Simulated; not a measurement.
## SrTiO3 (001), TiO2 faces on Al(100): work function and capacitance

How does SrTiO3 (001), TiO2 faces on Al(100) act as a gate dielectric or work-function layer?

Main program and level: unnamed code; plane-wave DFT, PBE-D3(BJ), built-in PAW, in the first sound run; inputs show where later runs differ.

**1. The starting structure**

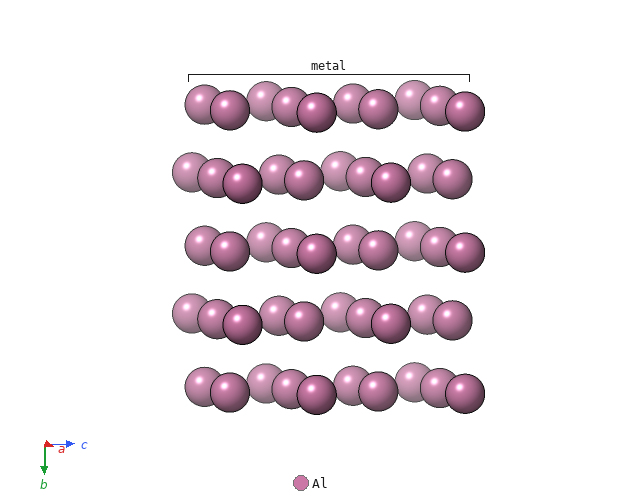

The cell as given, from the side, with the c axis across the page (aluminium pink). 2×2×1 cells are drawn. Some periodic images of atoms are drawn too.

The cell holds 8 atoms: 8 Al. Its edges and angles: a = 3.905 Å, b = 3.905 Å, c = 24.255 Å, α = 90.0°, β = 90.0°, γ = 90.0°. Vacuum lies along c.

Coordinates:

```cif
data_structure
_symmetry_space_group_name_H-M 'P 1'
_symmetry_Int_Tables_number 1
_cell_length_a 3.9050
_cell_length_b 3.9050
_cell_length_c 24.2548
_cell_angle_alpha 90.000
_cell_angle_beta 90.000
_cell_angle_gamma 90.000
_cell_volume 369.86
loop_
_atom_site_label
_atom_site_type_symbol
_atom_site_fract_x
_atom_site_fract_y
_atom_site_fract_z
_atom_site_occupancy
Al1 Al 0.00000 0.50000 0.37106 1
Al2 Al 0.50000 0.00000 0.37106 1
Al3 Al 0.00000 0.00000 0.45702 1
Al4 Al 0.50000 0.50000 0.45702 1
Al5 Al 0.00000 0.50000 0.54298 1
Al6 Al 0.50000 0.00000 0.54298 1
Al7 Al 0.00000 0.00000 0.62894 1
Al8 Al 0.50000 0.50000 0.62894 1
```

**2. The bare metal**

The metal alone, strained to the film's lattice, gives the work function from which the change is counted. The dipole correction removes the false field that a one-sided slab makes across the periodic vacuum, so each face gets a flat vacuum level of its own.

input.yaml

```yaml
crystal:
  lattice:
    - [3.905, 0.0, 0.0]
    - [0.0, 3.905, 0.0]
    - [0.0, 0.0, 24.2548006161]
  atoms:
    - { symbol: Al, position: [0.0, 0.5, 0.3710605642] }
    - { symbol: Al, position: [0.5, 0.0, 0.3710605642] }
    - { symbol: Al, position: [0.0, 0.0, 0.4570201881] }
    - { symbol: Al, position: [0.5, 0.5, 0.4570201881] }
    - { symbol: Al, position: [0.0, 0.5, 0.5429798119] }
    - { symbol: Al, position: [0.5, 0.0, 0.5429798119] }
    - { symbol: Al, position: [0.0, 0.0, 0.6289394358] }
    - { symbol: Al, position: [0.5, 0.5, 0.6289394358] }
kpoints:
  mp_grid: { grid: [10, 10, 1] }
hamiltonian:
  xc: pbe
  dispersion: d3bj
scf:
  occupations: { method: fermi_dirac, width: 0.1 }
  convergence: { dr2_threshold: 1.0e-09 }
efield:
  axis: 3
  dipole_correction: true
  ramp_position: 0.97
  ramp_width: 0.06
relax:
  f_tol: 0.01
  max_steps: 90
  constraints: [{ sites: [0, 1, 2, 3] }]
output:
  write_potential: true
  write_density: true
  volumetric_format: npy
```

The run is started by

```
> dft run input.yaml --threads 8 --pin off --max-ram 12288MiB --backend cpu --events-out ev --progress --plain --runs-dir out
```

Numbers of over 12 decimals in the logs are rounded to 6 here.

Output:

```text
Engine: dft, aarch64-unknown-linux-gnu
Pseudopotentials: kind: paw
Pseudopotential: Al, paw, valence charge 3, recommended cutoff 420 eV (normal), Al.paw
Functional definition: PBE
  parameter kappa = 0.804
  parameter beta = 0.066725
  exchange = pbe_x(kappa = kappa, mu = beta*pi^2/3)
  correlation = pbe_c(beta = beta)
Crystal: 8 atoms, lattice volume = 369.862 Å³
Basis set: ecut = 420 eV, 7297 PW (Γ), exchange–correlation on 54×54×360 points (8 copies of the dense FFT grid, shifted against one another)
Bands: 20, of which v1, the nominal top of the filled ones, is band 12 counted from 1 (11 counted from 0)
Symmetry: 16 space group operations
k-points: 21 of 100
Non-local potential: Al, projectors of the file, l = 0: 2, l = 1: 2, l = 2: 1
PAW form: soft (Blöchl's): semilocal exchange-correlation on the pseudo side does not see the compensation charge
PAW one-centre angular grid: Al, 110 points (default); XC on 64 Gauss nodes
Initial density: superposition of atomic densities (neutral atoms: chi_scale 0, normalization atom), corrected by the library's trained network
Initial wavefunctions: pseudopotential atomic-orbital guess
Functional: x = pbe(κ = 0.804, μ = 0.219515), c = pbe(β = 0.066725)
SCF iter   1: F=—  HF=-4300.269576 eV  |F-HF|=—  |Δ(HF+E_count)|=         —  Δρ=8.94e-4  dr2=1.86e-2  ethr=1.77e-3  p=0.000 e·Å  D=1.75e-16 V/Å  ΔV_dip=-0.00 eV  dr2_dipole=5.37e-7  V_vac-E_F(+/−)=4.19/4.19 eV  ⟨swp⟩=9.3  Hψ=3007  notcnv=0
efield: sawtooth ramp at fractional position 0.9700 (set: `efield.ramp_position`, or a place that a band, a saddle search or an elastic batch's reference lends), width 0.0600; the density the first Hamiltonian is built on has a dipole p = 0.000 e·Å; the dipole correction subtracts the counter field D = 1.75e-16 V/Å, which shifts the + side's vacuum level by -0.00 eV against the − side's; the planar-averaged density in the ramp window peaks in size at 3.2e-6 e/Å³
preconditioner: auto → LDOS  [metal: Δε(μ)=0.077 eV  Ē_g=6.281 eV  σ=0.100 eV  W_gap=0.19  n_scr=32 (ndim 8)  ℏωp=9.5 eV  f_vac=0.535  D(μ)=3.72/eV (n_scr^D=10)  β→1.0]
SCF iter   2: F=—  HF=-4300.269796 eV  |F-HF|=—  |Δ(HF+E_count)|=   2.20e-4  Δρ=2.55e-4  dr2=3.80e-4  ethr=7.74e-5  p=0.000 e·Å  D=2.29e-6 V/Å  ΔV_dip=-0.00 eV  dr2_dipole=4.32e-7  V_vac-E_F(+/−)=4.24/4.24 eV  ⟨swp⟩=2.6  Hψ=767  notcnv=0
SCF iter   3: F=—  HF=-4300.269952 eV  |F-HF|=—  |Δ(HF+E_count)|=   1.56e-4  Δρ=8.80e-5  dr2=1.34e-4  ethr=1.58e-6  p=-0.000 e·Å  D=-7.74e-6 V/Å  ΔV_dip=0.00 eV  dr2_dipole=6.87e-9  V_vac-E_F(+/−)=4.25/4.25 eV  ⟨swp⟩=2.2  Hψ=748  notcnv=0
SCF iter   4: F=—  HF=-4300.269944 eV  |F-HF|=—  |Δ(HF+E_count)|=   8.55e-6  Δρ=1.94e-5  dr2=2.35e-6  ethr=5.59e-7  p=0.000 e·Å  D=1.99e-6 V/Å  ΔV_dip=-0.00 eV  dr2_dipole=2.74e-10  V_vac-E_F(+/−)=4.24/4.24 eV  ⟨swp⟩=2.5  Hψ=655  notcnv=0
SCF iter   5: F=—  HF=-4300.270006 eV  |F-HF|=—  |Δ(HF+E_count)|=   6.21e-5  Δρ=3.88e-6  dr2=1.04e-7  ethr=9.78e-9  p=0.000 e·Å  D=2.02e-7 V/Å  ΔV_dip=-0.00 eV  dr2_dipole=5.22e-14  V_vac-E_F(+/−)=4.24/4.24 eV  ⟨swp⟩=2.7  Hψ=829  notcnv=0
SCF iter   6: F=—  HF=-4300.270006 eV  |F-HF|=—  |Δ(HF+E_count)|=   1.75e-7  Δρ=5.69e-7  dr2=3.55e-9  ethr=4.35e-10  p=0.000 e·Å  D=5.38e-8 V/Å  ΔV_dip=-0.00 eV  dr2_dipole=7.26e-15  V_vac-E_F(+/−)=4.24/4.24 eV  ⟨swp⟩=2.6  Hψ=743  notcnv=0
SCF iter   7: F=-4300.270006 eV  HF=-4300.270006 eV  |F-HF|=8.09e-11  |Δ(HF+E_count)|=   4.73e-9  Δρ=7.42e-8  dr2=5.43e-11  ethr=4.17e-12  p=0.000 e·Å  D=3.04e-8 V/Å  ΔV_dip=-0.00 eV  dr2_dipole=4.77e-13  V_vac-E_F(+/−)=4.24/4.24 eV  ⟨swp⟩=8.9  Hψ=2528  notcnv=0
SCF 1 converged in 7 iterations: F = -4300.270006 eV  dr2 = 5.43e-11
  greatest PAW one-centre occupation: 0.476 electrons in one spin orbital (limit 2), on the Al atom at site 7 (counted from 0), in its partial waves of l = 0
relax step   1: F+E_penalty+E_count = -4300.27000605 eV  Δ(F+E_penalty+E_count) = +0.000e0 eV  max|allowed force component| = 4.159e-2 eV/Å  Δτ_max = 0.0000 Å  (7 SCF iters, accepted)
Initial density: handed on by an earlier stage of this run
Initial wavefunctions: those handed on with the density
iter 1 solved again at ethr=5.35e-5 eV; its pass at ethr=3.10e-3 eV (dr2=1.28e-2 eV) is discarded
SCF iter   1: F=—  HF=-4300.272378 eV  |F-HF|=—  |Δ(HF+E_count)|=         —  Δρ=5.60e-4  dr2=1.29e-2  ethr=5.35e-5  p=0.000 e·Å  D=2.47e-8 V/Å  ΔV_dip=-0.00 eV  dr2_dipole=1.08e-3  V_vac-E_F(+/−)=4.25/4.25 eV  ⟨swp⟩=2.3  Hψ=1682  notcnv=0
efield: sawtooth ramp at fractional position 0.9700 (set: `efield.ramp_position`, or a place that a band, a saddle search or an elastic batch's reference lends), width 0.0600; the density the first Hamiltonian is built on has a dipole p = 0.000 e·Å; the dipole correction subtracts the counter field D = 2.47e-8 V/Å, which shifts the + side's vacuum level by -0.00 eV against the − side's; the planar-averaged density in the ramp window peaks in size at 1.8e-7 e/Å³
preconditioner: auto → LDOS  [metal: Δε(μ)=0.132 eV  Ē_g=6.291 eV  σ=0.100 eV  W_gap=0.32  n_scr=32 (ndim 8)  ℏωp=9.5 eV  f_vac=0.538  D(μ)=3.63/eV (n_scr^D=10)  β→1.0]
SCF iter   2: F=—  HF=-4300.271098 eV  |F-HF|=—  |Δ(HF+E_count)|=   1.28e-3  Δρ=1.47e-4  dr2=4.32e-4  ethr=5.35e-5  p=0.000 e·Å  D=7.66e-5 V/Å  ΔV_dip=-0.00 eV  dr2_dipole=1.11e-4  V_vac-E_F(+/−)=4.24/4.24 eV  ⟨swp⟩=1.1  Hψ=429  notcnv=0
SCF iter   3: F=—  HF=-4300.271168 eV  |F-HF|=—  |Δ(HF+E_count)|=   7.03e-5  Δρ=3.96e-5  dr2=2.07e-5  ethr=1.80e-6  p=-0.000 e·Å  D=-6.85e-5 V/Å  ΔV_dip=0.00 eV  dr2_dipole=1.32e-6  V_vac-E_F(+/−)=4.25/4.25 eV  ⟨swp⟩=2.4  Hψ=620  notcnv=0
SCF iter   4: F=—  HF=-4300.271170 eV  |F-HF|=—  |Δ(HF+E_count)|=   2.15e-6  Δρ=1.09e-5  dr2=2.14e-6  ethr=8.62e-8  p=-0.000 e·Å  D=-5.32e-5 V/Å  ΔV_dip=0.00 eV  dr2_dipole=1.19e-8  V_vac-E_F(+/−)=4.25/4.25 eV  ⟨swp⟩=2.3  Hψ=669  notcnv=0
SCF iter   5: F=—  HF=-4300.271218 eV  |F-HF|=—  |Δ(HF+E_count)|=   4.75e-5  Δρ=3.21e-6  dr2=1.50e-7  ethr=8.90e-9  p=-0.000 e·Å  D=-9.40e-5 V/Å  ΔV_dip=0.00 eV  dr2_dipole=4.61e-10  V_vac-E_F(+/−)=4.25/4.25 eV  ⟨swp⟩=2.3  Hψ=664  notcnv=0
SCF iter   6: F=—  HF=-4300.271218 eV  |F-HF|=—  |Δ(HF+E_count)|=   1.14e-7  Δρ=8.50e-7  dr2=1.23e-8  ethr=6.26e-10  p=-0.000 e·Å  D=-9.81e-5 V/Å  ΔV_dip=0.00 eV  dr2_dipole=2.11e-10  V_vac-E_F(+/−)=4.25/4.25 eV  ⟨swp⟩=2.2  Hψ=660  notcnv=0
SCF iter   7: F=-4300.271218 eV  HF=-4300.271218 eV  |F-HF|=1.22e-9  |Δ(HF+E_count)|=   1.18e-8  Δρ=1.40e-7  dr2=1.75e-10  ethr=4.17e-12  p=-0.000 e·Å  D=-9.87e-5 V/Å  ΔV_dip=0.00 eV  dr2_dipole=1.16e-11  V_vac-E_F(+/−)=4.25/4.25 eV  ⟨swp⟩=7.1  Hψ=2725  notcnv=0
SCF 2 converged in 7 iterations: F = -4300.271218 eV  dr2 = 1.75e-10
  greatest PAW one-centre occupation: 0.476 electrons in one spin orbital (limit 2), on the Al atom at site 1 (counted from 0), in its partial waves of l = 0
relax step   2: F+E_penalty+E_count = -4300.27121776 eV  Δ(F+E_penalty+E_count) = -1.212e-3 eV  max|allowed force component| = 8.130e-3 eV/Å  Δτ_max = 0.0305 Å  (7 SCF iters, accepted)
NSCF: frozen V_eff on 21 k-points
the band table was solved once a step of the walk had ended and its energy, with any forces and stress, was formed, with the checks that follow a solve (3020 applications of the Hamiltonian). They found nothing against the state; the energy, forces and stress were not computed again (output.eigenvalues in the input reference)
SCF converged after 7 iterations
Free energy (F): -4300.271218 eV
Harris-Foulkes:  -4300.271218 eV  (|F-HF|=1.22e-9)
Internal energy: -4300.151255 eV  (E = F + TS)
E sigma→0 (E₀):  -4300.211237 eV
Entropy (-TS):   -0.119962 eV (-14.995 meV/atom)
Fermi energy:    0.108144 eV
Dipole field:    D = -0.000102 V/Å  (p = -0.000209 e·Å, saw-weighted, corrected)
Work function:   Φ+ = 4.2497 eV   Φ− = 4.2473 eV
Levels:          The Fermi level and band energies are counted from a zero that moves with the ramp; work functions are not
--- Per-component energies (eV) ---
  E_band       = -97.014978
  E_kinetic    = 177.802013
  E_local      = -5901.277013  (includes V_loc(G=0)·N_el)
  E_nonlocal   = 84.828856
  E_hartree    = 2899.239458
  E_xc         = -314.647528
  E_vxc        = -227.194448  (∫ρ·V_xc dr)
  E_paw        = -3739.066575  (= ΣΔE_a)
  E_vpaw       = -29.653882  (= ΣTr[D̂ρ^β])
  E_aug_tail   = -0.000017  (compensation charges beyond the density's cutoff)
  E_efield     = 0.000000  (sawtooth field / dipole correction)
  E_vefield    = -0.000034  (∫n·V_field dr)
  E_ewald      = 2495.004200
  E_disp       = -2.034648  (pairwise vdW)
  E_smearing   = -0.119962  (= −TS)
  E_closure    = 0.000000  (closes the sum)
  Σ components = -4300.271218   (vs F -4300.271218, Δ=0.00e0)
--- Forces (eV/Å), atoms counted from 1 ---
  atom   1  Al     0.00000000     0.00000000     0.01244355
  atom   2  Al     0.00000000     0.00000000     0.01244355
  atom   3  Al    -0.00000000     0.00000000    -0.02457129
  atom   4  Al    -0.00000000     0.00000000    -0.02457129
  atom   5  Al     0.00000000    -0.00000000     0.00812998
  atom   6  Al     0.00000000    -0.00000000     0.00812998
  atom   7  Al    -0.00000000     0.00000000     0.00399944
  atom   8  Al    -0.00000000     0.00000000     0.00399944
  max |Σ_I F_I| component: 3.34e-6 eV/Å
--- Band table (eV; the first three rows and the last of 21) ---
  k-point 0: bands = [... 8 lower, -0.9040, -0.6172, -0.6115, 0.7850, 0.7913, 0.9805, 0.9805, 1.0871, ... 4 higher]
  k-point 1: bands = [... 8 lower, -0.8162, -0.4928, -0.0834, 0.6028, 1.0261, 1.0681, 1.1761, 1.9636, ... 4 higher]
  k-point 2: bands = [... 8 lower, -1.5163, -0.5525, -0.2407, 1.1592, 1.2613, 1.3311, 1.4385, 2.7211, ... 4 higher]
  k-point 20: bands = [... 8 lower, -2.7625, -2.7625, -2.7605, -2.7605, -0.0164, -0.0164, -0.0147, -0.0147, ... 4 higher]
--- Relaxed structure (2 steps of the walk, 2 accepted, 0 SCFs on fresh bases) ---
  F+E_penalty+E_count = -4300.27121776 eV   max|allowed force component| = 8.130e-3 eV/Å
  atoms:
    - { symbol: Al, position: [0.0, 0.500000, 0.3710605642] }
    - { symbol: Al, position: [0.500000, 0.0, 0.3710605642] }
    - { symbol: Al, position: [0.0, 0.0, 0.4570201881] }
    - { symbol: Al, position: [0.500000, 0.500000, 0.4570201881] }
    - { symbol: Al, position: [0, 0.500000, 0.541972] }
    - { symbol: Al, position: [0.500000, 0, 0.541972] }
    - { symbol: Al, position: [0, 0, 0.627683] }
    - { symbol: Al, position: [0.500000, 0.500000, 0.627683] }
```

It took 4.8 s on 8 threads of Arm Neoverse V1, shared host; peak memory 0.75 GiB.

Relaxation path:

```csv
step,energy less that of the first step (eV),largest force component (eV/Å)
1,0.0000,0.0416
2,-0.0012,0.0081
```

Forces are held to the 16 operations that the run works with; a distortion that breaks them can't arise in this run.

The atoms that moved most (Å):

```csv
atom,dx,dy,dz,length
Al7,0.000,0.000,-0.030,0.030
Al8,0.000,0.000,-0.030,0.030
Al5,0.000,0.000,-0.024,0.024
Al6,0.000,0.000,-0.024,0.024
```

Final coordinates:

```cif
data_structure
_symmetry_space_group_name_H-M 'P 1'
_symmetry_Int_Tables_number 1
_cell_length_a 3.9050
_cell_length_b 3.9050
_cell_length_c 24.2548
_cell_angle_alpha 90.000
_cell_angle_beta 90.000
_cell_angle_gamma 90.000
_cell_volume 369.86
loop_
_atom_site_label
_atom_site_type_symbol
_atom_site_fract_x
_atom_site_fract_y
_atom_site_fract_z
_atom_site_occupancy
Al1 Al 0.00000 0.50000 0.37106 1
Al2 Al 0.50000 0.00000 0.37106 1
Al3 Al 0.00000 0.00000 0.45702 1
Al4 Al 0.50000 0.50000 0.45702 1
Al5 Al 0.00000 0.50000 0.54197 1
Al6 Al 0.50000 0.00000 0.54197 1
Al7 Al 0.00000 0.00000 0.62768 1
Al8 Al 0.50000 0.50000 0.62768 1
```

Numbers from this step:

- energy at zero smearing: -4300.2112 eV
- work function, upper face: 4.250 eV
- dipole along the normal: -2.09e-4 e·Å

Running mean over 2.085 and then 3.905 Å of the planar mean; the ramp of the sawtooth is left out. Table of electron's electrostatic potential energy less the Fermi level by z:

```csv
z (Å),electron's electrostatic potential energy less the Fermi level (eV)
3,4.25
4,4.24
5,4.17
6,3.53
7,1.73
8,-0.553
9,-2.79
10,-4.40
11,-4.87
12,-4.91
13,-4.90
14,-4.61
15,-3.26
16,-1.07
17,1.23
18,3.22
19,4.12
20,4.24
21,4.25
```

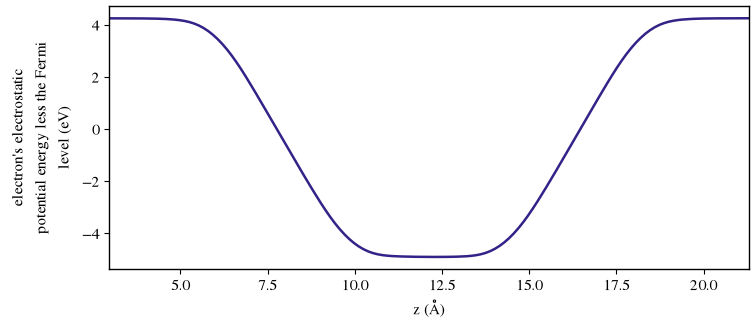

Electron's electrostatic potential energy less the Fermi level, plotted against z.

The relaxation took 2 steps and lowered the energy by 0.0012 eV; the largest force on the free atoms ends at 0.0081 eV/Å.

The work function of the upper face is 4.25 eV.

(Continued in part 2 of 5.)

[Logs are printed without paths, hosts, clocks, repeated set-up lines and the standing remarks that a program may print on its own settings, such as how far it seeks lower states.]

[Hosts, paths, dates, database ids (printed as entryN), source tags and the programs' standing remarks are cut or masked in the printed files.]

[Maps of the electrostatic potential energy from the program leave out the sawtooth potential of an applied field or a dipole correction, so their vacuum need not be flat; planar profiles and work functions include it.]
